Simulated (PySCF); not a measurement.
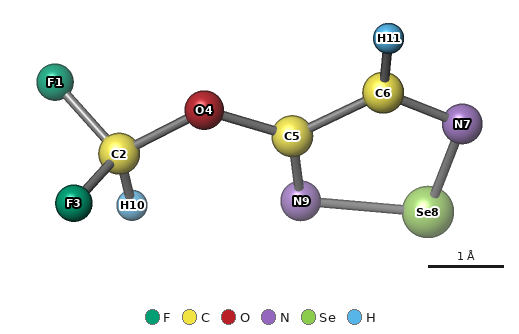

*The structure (ball-and-stick view, seen at a tilt; atoms are numbered from 1 in the order of the input).*

Bond lengths as drawn: C–C 1.42 Å, C–F 1.34 to 1.35 Å, C–H 1.08 to 1.10 Å, C–N 1.30 to 1.31 Å, C–O 1.35 to 1.36 Å and N–Se 1.76 to 1.77 Å.

# NMR shielding calculation of C3H2F2N2OSe

- system: C3H2F2N2OSe
- method: GIAO revPBE/cc-pVDZ NMR shielding, non-relativistic, IEF-PCM chloroform (PySCF 2.14.0)

The geometry comes from this level: GFN2-xTB. It belongs to a series of runs on one base structure; here: solvent chloroform; revPBE/cc-pVDZ; damp 0.1; guess vsap. Figures and captions count atoms from 1; the log counts them from 0 in places.

Input file:
```
{"job": {"kind": "nmr", "xc": "revPBE", "basis": "cc-pVDZ", "solvent": "chloroform", "pop": true, "scf": {"damp": 0.1, "guess": "vsap"}}, "charge": 0, "multiplicity": 1}
F      2.539216    -0.901883     0.928505
C      1.549134    -0.000609     1.050124
F      1.538667     0.368711     2.343507
O      0.360915    -0.595456     0.738872
C     -0.398170    -0.042292    -0.235963
C     -1.644769    -0.626423    -0.603409
N     -2.271985     0.001016    -1.554722
Se    -1.328870     1.398709    -2.070713
N     -0.060645     1.032505    -0.897110
H      1.781211     0.878441     0.427210
H     -2.059280    -1.510048    -0.152264
```

The first line tells a small driver script what to run in PySCF; the rest is the geometry in Å.

Hardware: 1 CPU thread, shared host.

Command:
```bash
OMP_NUM_THREADS=1 python <driver script> task.json out
```

What the program printed:
```
damping 0.10 in the first 6 cycles
final grid: 113848 points
cycle   1  E = -2893.2317246092  dE =  6.165e+00  |g| = 5.105e+00  |ddm| = 1.452e+01
cycle   2  E = -2866.1167993431  dE =  2.711e+01  |g| = 1.037e+01  |ddm| = 2.422e+01
cycle   3  E = -2820.3452794420  dE =  4.577e+01  |g| = 9.750e+00  |ddm| = 6.495e+01
cycle   4  E = -2608.3496086470  dE =  2.120e+02  |g| = 2.556e+01  |ddm| = 8.691e+01
cycle   5  E = -2791.0760486453  dE = -1.827e+02  |g| = 1.043e+01  |ddm| = 1.393e+02
cycle   6  E = -2403.9931726319  dE =  3.871e+02  |g| = 2.554e+01  |ddm| = 1.510e+02
cycle   7  E = -2737.0057346952  dE = -3.330e+02  |g| = 1.226e+01  |ddm| = 1.597e+02
cycle   8  E = -2829.0896115343  dE = -9.208e+01  |g| = 1.350e+01  |ddm| = 1.405e+02
cycle   9  E = -2873.4372168209  dE = -4.435e+01  |g| = 7.768e+00  |ddm| = 3.471e+01
cycle  10  E = -2871.6081760008  dE =  1.829e+00  |g| = 8.759e+00  |ddm| = 2.510e+01
cycle  11  E = -2884.8130015922  dE = -1.320e+01  |g| = 6.616e+00  |ddm| = 2.392e+01
cycle  12  E = -2899.8876069142  dE = -1.507e+01  |g| = 2.304e+00  |ddm| = 1.252e+01
cycle  13  E = -2895.4204077912  dE =  4.467e+00  |g| = 4.051e+00  |ddm| = 8.612e+00
cycle  14  E = -2900.4304374463  dE = -5.010e+00  |g| = 1.541e+00  |ddm| = 5.133e+00
cycle  15  E = -2900.5275603405  dE = -9.712e-02  |g| = 1.596e+00  |ddm| = 2.701e+00
cycle  16  E = -2901.0651210509  dE = -5.376e-01  |g| = 4.941e-01  |ddm| = 1.960e+00
cycle  17  E = -2901.0838450020  dE = -1.872e-02  |g| = 3.556e-01  |ddm| = 7.552e-01
cycle  18  E = -2901.1052030930  dE = -2.136e-02  |g| = 2.173e-01  |ddm| = 7.737e-01
cycle  19  E = -2901.1155403035  dE = -1.034e-02  |g| = 7.169e-02  |ddm| = 3.416e-01
cycle  20  E = -2901.1167282730  dE = -1.188e-03  |g| = 1.515e-02  |ddm| = 1.373e-01
cycle  21  E = -2901.1167696117  dE = -4.134e-05  |g| = 8.513e-03  |ddm| = 3.444e-02
cycle  22  E = -2901.1167842703  dE = -1.466e-05  |g| = 2.116e-03  |ddm| = 1.491e-02
cycle  23  E = -2901.1167838871  dE =  3.832e-07  |g| = 2.415e-03  |ddm| = 4.889e-03
cycle  24  E = -2901.1167852443  dE = -1.357e-06  |g| = 6.044e-04  |ddm| = 3.761e-03
cycle  25  E = -2901.1167853190  dE = -7.461e-08  |g| = 2.729e-04  |ddm| = 1.018e-03
cycle  26  E = -2901.1167853256  dE = -6.687e-09  |g| = 1.763e-04  |ddm| = 4.802e-04
cycle  27  E = -2901.1167853304  dE = -4.756e-09  |g| = 1.010e-04  |ddm| = 3.719e-04
cycle  28  E = -2901.1167853327  dE = -2.279e-09  |g| = 2.747e-05  |ddm| = 1.514e-04
cycle  29  E = -2901.1167853328  dE = -1.342e-10  |g| = 1.002e-05  |ddm| = 4.920e-05
converged SCF energy = -2901.1167853328

GIAO shielding tensors (ppm)
atom      isotropic    diamagn.    paramagn.     s11        s22        s33       span
  0 F      281.911     468.128    -186.217    196.830    307.235    341.666    144.836
  1 C       75.299     249.252    -173.953     53.000     82.963     89.933     36.933
  2 F      281.137     468.280    -187.142    195.950    305.319    342.143    146.193
  3 O      159.801     396.115    -236.314     75.613    156.865    246.925    171.313
  4 C       43.048     255.261    -212.213    -15.908     68.691     76.359     92.267
  5 C       62.101     254.171    -192.070     -1.590     53.328    134.566    136.156
  6 N     -113.270     328.936    -442.206   -394.209   -157.215    211.613    605.822
  7 Se     748.629    2998.075   -2249.446    325.459    802.361   1118.067    792.608
  8 N      -34.059     325.368    -359.427   -239.970    -72.402    210.195    450.165
  9 H       23.564      31.067      -7.503     18.822     24.005     27.864      9.042
 10 H       23.675      30.344      -6.670     20.452     25.003     25.568      5.116
```

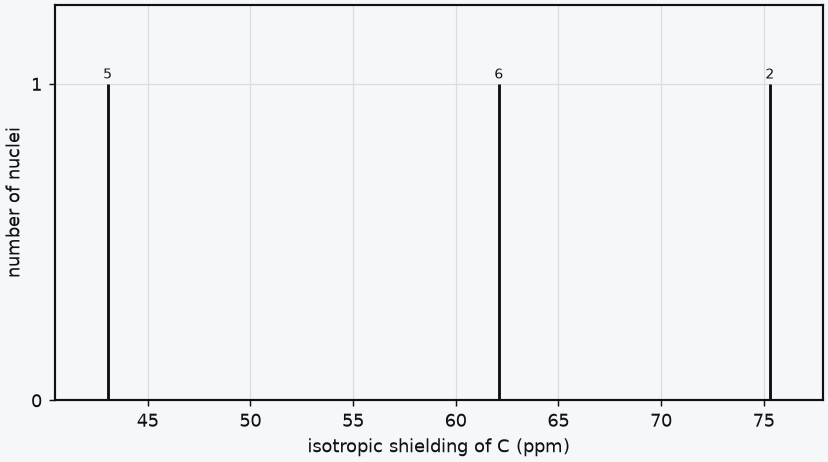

*Isotropic shieldings of the carbon nuclei in this fixed geometry, labelled by atom number; shielding grows to the right, so chemical shift grows to the left.*

The least shielded is C5 (43.0 ppm), the most shielded C2 (75.3 ppm).

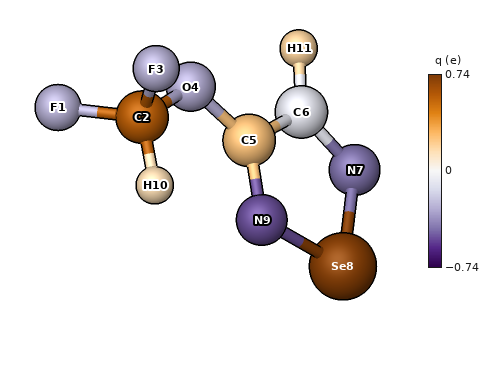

*IAO charges, as the colour of each atom (ball-and-stick view, seen at a tilt; atoms are numbered from 1 in the order of the input).*

By element: F −0.27, C −0.08 to +0.57, O −0.29, N −0.51 to −0.44, Se +0.70 and H +0.15 to +0.19 e.

Results in brief:

```json
{"quantity": "outcome", "value": "converged"}
{"quantity": "total energy", "value": "−2901.116785 hartree"}
{"quantity": "HOMO", "value": "−6.06 eV"}
{"quantity": "LUMO", "value": "−2.29 eV"}
{"quantity": "dipole moment", "value": "1.76 D"}
{"quantity": "isotropic shielding, F", "value": "281.1 to 281.9 ppm"}
{"quantity": "isotropic shielding, C", "value": "43.0 to 75.3 ppm"}
{"quantity": "isotropic shielding, O", "value": "159.8 ppm"}
{"quantity": "isotropic shielding, N", "value": "−113.3 to −34.1 ppm"}
{"quantity": "isotropic shielding, Se", "value": "748.6 ppm"}
{"quantity": "wall time", "value": "33 s"}
{"quantity": "peak memory", "value": "0.79 GiB"}
```

Settings chosen away from the usual ones: solvent chloroform; revPBE/cc-pVDZ; damp 0.1; guess vsap. Spin–orbit coupling is left out, which matters for the heavy atoms.

Hardware: one thread of Arm Neoverse V1. The machine was shared with other jobs.
